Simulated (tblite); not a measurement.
Geometry relaxation of C8H14OSi (part 1 of 2)

System: C8H14OSi.
Method: GFN2-xTB geometry optimisation, gas phase (tblite 0.8.0).

It belongs to a series of runs on one base structure; here: H on C replaced by cPr.

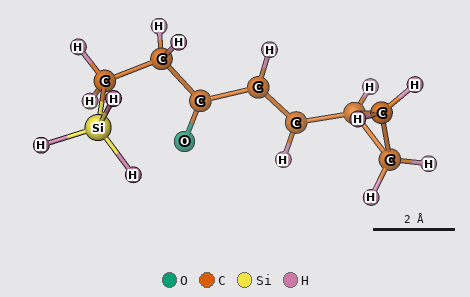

*The structure as given in the input (ball-and-stick view, seen at a tilt).*

The input:
```
{"job": {"kind": "relax", "xc": "GFN2-xTB", "basis": "xTB"}, "charge": 0, "multiplicity": 1}
O      0.875800    -0.905200    -1.626100
C      0.792700    -0.805900    -0.412300
C     -0.505200    -0.675700     0.294400
C     -1.657800    -0.565600    -0.413700
C     -2.996800    -0.441300     0.183400
C     -3.958600     0.544200    -0.444700
C     -3.356000     0.831100     0.901700
C      2.031300    -0.861700     0.499500
C      3.339800    -0.566000    -0.238600
Si     3.609600     1.222700    -0.716200
H     -0.513100    -0.650800     1.372100
H     -1.614000    -0.610300    -1.492500
H     -3.426300    -1.366900     0.555600
H     -3.618200     1.149200    -1.281600
H     -5.004900     0.279400    -0.484700
H     -4.004900     0.747900     1.784900
H     -2.626300     1.630800     0.976200
H      2.071900    -1.890400     0.899300
H      1.890200    -0.172200     1.341900
H      3.415800    -1.183100    -1.133200
H      4.162800    -0.852300     0.415700
H      3.631100     2.054000     0.514400
H      2.533600     1.741700    -1.578300
H      4.915700     1.366200    -1.407000
```

The first line tells a small driver script what to run in tblite; the rest is the geometry in Å.

Machine: 1 CPU thread, shared host.

Command:
```bash
OMP_NUM_THREADS=1 python <driver script> task.json out
```

The program's output:
```
step      E/eV     max force
  0    -816.22202    1.381
  1    -816.26815    0.991
  2    -816.28761    0.239
  3    -816.29401    0.163
  4    -816.29770    0.242
  5    -816.30028    0.181
  6    -816.30289    0.134
  7    -816.30576    0.133
  8    -816.30776    0.119
  9    -816.30963    0.088
 10    -816.31121    0.087
 11    -816.31293    0.101
 12    -816.31467    0.096
 13    -816.31624    0.089
 14    -816.31745    0.087
 15    -816.31849    0.070
 16    -816.31953    0.069
 17    -816.32053    0.067
 18    -816.32140    0.065
 19    -816.32220    0.073
 20    -816.32304    0.073
 21    -816.32392    0.066
 22    -816.32477    0.063
 23    -816.32555    0.068
 24    -816.32629    0.065
 25    -816.32698    0.052
 26    -816.32754    0.050
 27    -816.32797    0.041
 28    -816.32836    0.050
 29    -816.32881    0.052
 30    -816.32935    0.048
 31    -816.32993    0.048
 32    -816.33050    0.050
 33    -816.33102    0.050
 34    -816.33151    0.048
 35    -816.33201    0.046
 36    -816.33253    0.050
 37    -816.33309    0.047
 38    -816.33372    0.066
 39    -816.33450    0.071
 40    -816.33551    0.077
 41    -816.33672    0.087
 42    -816.33808    0.099
 43    -816.33954    0.098
 44    -816.34131    0.103
 45    -816.34380    0.135
 46    -816.34752    0.184
 47    -816.35261    0.213
 48    -816.35530    0.341
 49    -816.34999    0.394
 50    -816.36641    0.145
 51    -816.36974    0.142
 52    -816.37615    0.224
 53    -816.37938    0.160
 54    -816.38349    0.134
 55    -816.38459    0.211
 56    -816.38777    0.351
 57    -816.39018    0.108
 58    -816.39378    0.124
 59    -816.39718    0.126
 60    -816.39970    0.104
 61    -816.40196    0.074
 62    -816.40347    0.113
 63    -816.40477    0.064
 64    -816.40652    0.096
 65    -816.40826    0.158
 66    -816.41016    0.153
 67    -816.41240    0.098
 68    -816.41466    0.095
 69    -816.41634    0.107
 70    -816.41905    0.171
 71    -816.42152    0.138
 72    -816.42384    0.106
 73    -816.42550    0.081
 74    -816.42691    0.109
 75    -816.42828    0.103
 76    -816.42990    0.107
 77    -816.43162    0.074
 78    -816.43326    0.067
 79    -816.43428    0.082
 80    -816.43565    0.069
 81    -816.43661    0.066
 82    -816.43734    0.053
 83    -816.43800    0.059
 84    -816.43894    0.082
 85    -816.44013    0.081
 86    -816.44142    0.089
 87    -816.44262    0.086
 88    -816.44378    0.093
 89    -816.44499    0.085
 90    -816.44637    0.117
 91    -816.44793    0.145
 92    -816.44976    0.120
 93    -816.45189    0.101
 94    -816.45425    0.109
 95    -816.45660    0.152
 96    -816.45890    0.197
 97    -816.46122    0.164
 98    -816.46398    0.159
 99    -816.46706    0.103
100    -816.46917    0.140
101    -816.47100    0.127
102    -816.47328    0.123
103    -816.47647    0.127
104    -816.48112    0.136
105    -816.48487    0.152
106    -816.48865    0.122
107    -816.49136    0.118
108    -816.49654    0.136
109    -816.50071    0.186
110    -816.50863    0.182
111    -816.51435    0.347
112    -816.51496    0.347
113    -816.52671    0.231
114    -816.53296    0.179
115    -816.54496    0.503
116    -816.55130    0.304
117    -816.55378    0.714
118    -816.56205    0.377
119    -816.56621    0.169
120    -816.57138    0.182
121    -816.57528    0.364
122    -816.58074    0.120
123    -816.58299    0.120
124    -816.58520    0.093
125    -816.58696    0.107
126    -816.58861    0.089
127    -816.58989    0.098
128    -816.59116    0.133
129    -816.59258    0.082
130    -816.59424    0.071
131    -816.59554    0.069
132    -816.59665    0.060
133    -816.59745    0.060
134    -816.59825    0.072
135    -816.59921    0.068
136    -816.60030    0.071
137    -816.60121    0.049
138    -816.60186    0.053
139    -816.60246    0.055
140    -816.60314    0.067
141    -816.60385    0.062
142    -816.60443    0.053
143    -816.60493    0.054
144    -816.60549    0.059
145    -816.60625    0.074
146    -816.60720    0.087
147    -816.60818    0.083
148    -816.60916    0.097
149    -816.61028    0.100
150    -816.61158    0.090
151    -816.61275    0.079
152    -816.61375    0.069
153    -816.61470    0.078
154    -816.61581    0.073
155    -816.61698    0.098
156    -816.61804    0.091
157    -816.61879    0.102
158    -816.61944    0.067
159    -816.61990    0.043
160    -816.62032    0.039
161    -816.62062    0.055
162    -816.62128    0.062
163    -816.62183    0.045
164    -816.62235    0.051
165    -816.62279    0.055
166    -816.62326    0.055
167    -816.62372    0.045
168    -816.62412    0.049
169    -816.62450    0.050
170    -816.62488    0.057
171    -816.62532    0.050
172    -816.62576    0.051
173    -816.62625    0.047
174    -816.62672    0.047
175    -816.62718    0.050
176    -816.62760    0.050
177    -816.62794    0.036
178    -816.62818    0.030
179    -816.62838    0.028
180    -816.62856    0.033
181    -816.62875    0.033
182    -816.62896    0.033
183    -816.62918    0.027
184    -816.62935    0.026
185    -816.62949    0.025
186    -816.62959    0.018
187    -816.62966    0.017
188    -816.62972    0.018
189    -816.62977    0.017
190    -816.62982    0.011
191    -816.62985    0.011
192    -816.62988    0.010
```

Trajectory as extended XYZ (Å, eV, eV/Å), 9 of the 193 frames kept, from step=0 to step=192:
```
24
Properties=species:S:1:pos:R:3:forces:R:3 step=0 energy=-816.22202
O     0.8758   -0.9052   -1.6261   -0.0390   0.1450   0.7770
C     0.7927   -0.8059   -0.4123    0.2690  -0.1370  -0.1750
C    -0.5052   -0.6757    0.2944   -0.6850   0.1070  -1.0240
C    -1.6578   -0.5656   -0.4137    1.1050  -0.4030   0.7240
C    -2.9968   -0.4413    0.1834   -0.3030   0.5870  -0.2810
C    -3.9586    0.5442   -0.4447    0.1910  -0.0630   0.2120
C    -3.3560    0.8311    0.9017   -0.4500  -0.0310   0.4630
C     2.0313   -0.8617    0.4995   -0.3460  -0.0390  -0.3100
C     3.3398   -0.5660   -0.2386   -0.0810  -0.3920   0.2410
Si    3.6096    1.2227   -0.7162    0.0290   1.0180  -0.2760
H    -0.5131   -0.6508    1.3721    0.0580   0.0040   0.0210
H    -1.6140   -0.6103   -1.4925    0.1510   0.0610  -0.0690
H    -3.4263   -1.3669    0.5556    0.1090   0.0820   0.0400
H    -3.6182    1.1492   -1.2816   -0.0550  -0.2480   0.1770
H    -5.0049    0.2794   -0.4847    0.0320   0.0280  -0.0520
H    -4.0049    0.7479    1.7849    0.3520   0.0990  -0.4520
H    -2.6263    1.6308    0.9762   -0.0590  -0.2550  -0.0230
H     2.0719   -1.8904    0.8993   -0.1230   0.2670  -0.0370
H     1.8902   -0.1722    1.3419    0.0300  -0.1550  -0.1540
H     3.4158   -1.1831   -1.1332   -0.1340  -0.1350   0.0430
H     4.1628   -0.8523    0.4157    0.0860  -0.1700   0.0490
H     3.6311    2.0540    0.5144    0.0110  -0.1720  -0.1880
H     2.5336    1.7417   -1.5783    0.1520  -0.1140   0.1170
H     4.9157    1.3662   -1.4070   -0.2990  -0.0850   0.1770
24
Properties=species:S:1:pos:R:3:forces:R:3 step=24 energy=-816.32629
O     0.9265   -0.7643   -1.6277    0.0150  -0.0020  -0.0030
C     0.8178   -0.7600   -0.4204    0.0080   0.0500  -0.0020
C    -0.4862   -0.6739    0.2591    0.0470   0.0230   0.0380
C    -1.6186   -0.5506   -0.4315    0.0260  -0.0500  -0.0240
C    -2.9604   -0.4276    0.1702    0.0070  -0.0210  -0.0190
C    -3.9438    0.5250   -0.4306   -0.0260   0.0220   0.0110
C    -3.3344    0.8283    0.9057   -0.0130   0.0140  -0.0230
C     2.0090   -0.8409    0.5099   -0.0320  -0.0110   0.0060
C     3.3249   -0.6004   -0.2183   -0.0180  -0.0180   0.0040
Si    3.5555    1.2183   -0.7215    0.0030   0.0240  -0.0050
H    -0.4871   -0.6749    1.3391    0.0020  -0.0430   0.0350
H    -1.5526   -0.5415   -1.5127   -0.0070   0.0270  -0.0340
H    -3.3432   -1.3582    0.5739   -0.0060  -0.0140   0.0180
H    -3.6098    1.1086   -1.2755   -0.0350   0.0100   0.0020
H    -4.9842    0.2439   -0.4753   -0.0240   0.0070   0.0060
H    -3.9490    0.7397    1.7881   -0.0160   0.0140   0.0050
H    -2.6010    1.6181    0.9618    0.0070  -0.0020  -0.0020
H     1.9861   -1.8438    0.9528    0.0030  -0.0070   0.0020
H     1.8697   -0.1272    1.3259    0.0170  -0.0040  -0.0050
H     3.3403   -1.2282   -1.1090    0.0120  -0.0300  -0.0220
H     4.1525   -0.9268    0.4125    0.0170   0.0130   0.0310
H     3.5611    2.0251    0.5086    0.0210  -0.0100  -0.0130
H     2.4686    1.6914   -1.5724    0.0070  -0.0110  -0.0130
H     4.8465    1.3395   -1.4023   -0.0130   0.0190   0.0080
24
Properties=species:S:1:pos:R:3:forces:R:3 step=48 energy=-816.35530
O     0.9667   -0.4116   -1.5931   -0.0420  -0.1020   0.3030
C     0.8312   -0.6746   -0.4131    0.0070  -0.0220  -0.1910
C    -0.4873   -0.7923    0.2311   -0.1160  -0.0510  -0.0860
C    -1.5838   -0.4036   -0.4300    0.0170  -0.0940  -0.0520
C    -2.9309   -0.3976    0.1658   -0.0160   0.0550  -0.0710
C    -4.0293    0.4493   -0.4084    0.0100  -0.0960  -0.0490
C    -3.3694    0.8769    0.8575    0.0870  -0.1110   0.1020
C     1.9996   -0.8664    0.5227    0.0140   0.0280   0.0220
C     3.3441   -0.6087   -0.1431    0.0370  -0.1480   0.0160
Si    3.5672    1.1699   -0.7965   -0.0430  -0.1070  -0.0040
H    -0.5416   -1.1596    1.2549    0.0750   0.1200  -0.2750
H    -1.4547   -0.0519   -1.4565   -0.0980   0.0180   0.3260
H    -3.2229   -1.3311    0.6459    0.1040   0.1840  -0.0330
H    -3.8290    1.0297   -1.2954    0.0510  -0.0490  -0.0460
H    -5.0342    0.0600   -0.3631   -0.0500   0.0200   0.0130
H    -3.8911    0.7785    1.7955   -0.0800   0.0520   0.0140
H    -2.6857    1.7117    0.8200   -0.0390   0.0110   0.0030
H     1.9533   -1.8868    0.9235   -0.0310   0.0360  -0.0520
H     1.8461   -0.1897    1.3658    0.0420   0.0550   0.0820
H     3.4661   -1.3289   -0.9530   -0.0290   0.0620  -0.0950
H     4.1254   -0.8437    0.5830    0.0630   0.0830   0.0050
H     3.5766    2.0371    0.3900    0.0340   0.0420   0.0030
H     2.5172    1.6159   -1.6991   -0.0140   0.0210  -0.0020
H     4.8551    1.2375   -1.4939    0.0170  -0.0080   0.0710
24
Properties=species:S:1:pos:R:3:forces:R:3 step=72 energy=-816.42384
O     1.0189   -0.3088   -1.6160    0.0290   0.0010  -0.0010
C     0.8483   -0.6762   -0.4744    0.0000   0.0010   0.0150
C    -0.4825   -0.9085    0.0998   -0.0050  -0.0250   0.1030
C    -1.5550   -0.2328   -0.3152   -0.0600   0.0240   0.0260
C    -2.8820   -0.3239    0.2916   -0.0280   0.0060  -0.0110
C    -4.0551    0.3175   -0.3989   -0.0210   0.0340   0.0010
C    -3.4942    0.9570    0.8228    0.0350  -0.0030   0.0270
C     1.9846   -0.8823    0.5057    0.0710   0.0150  -0.0350
C     3.3494   -0.6219   -0.1156    0.0660   0.0150  -0.0690
Si    3.6135    1.1357   -0.8143   -0.0070   0.0030   0.0000
H    -0.5468   -1.5912    0.9345   -0.0100  -0.0290   0.0350
H    -1.4391    0.4847   -1.1162    0.0300   0.0060  -0.0430
H    -3.0599   -1.2227    0.8680   -0.0080  -0.0080   0.0130
H    -3.8808    0.7991   -1.3484    0.0110  -0.0340  -0.0310
H    -5.0150   -0.1700   -0.3245    0.0090  -0.0160  -0.0120
H    -4.0613    0.9079    1.7400    0.0500  -0.0170   0.0010
H    -2.9000    1.8522    0.7197   -0.0800   0.0430  -0.0230
H     1.9371   -1.9088    0.8852   -0.0800   0.0190   0.0050
H     1.8081   -0.2137    1.3549    0.0060  -0.0160  -0.0180
H     3.4958   -1.3439   -0.9202    0.0140  -0.0020  -0.0340
H     4.1174   -0.8312    0.6343   -0.0230   0.0210  -0.0300
H     3.6093    2.0673    0.3259    0.0010  -0.0310  -0.0010
H     2.6341    1.5891   -1.7905    0.0150   0.0000   0.0210
H     4.9437    1.1452   -1.4377   -0.0130  -0.0090   0.0620
```

The GFN2-xTB geometry optimisation behind this (24 atoms in its input) took 1.6 s of wall time on one thread of Arm Neoverse V2, with a peak memory of 0.24 GiB. The machine was shared, so the time is rough.
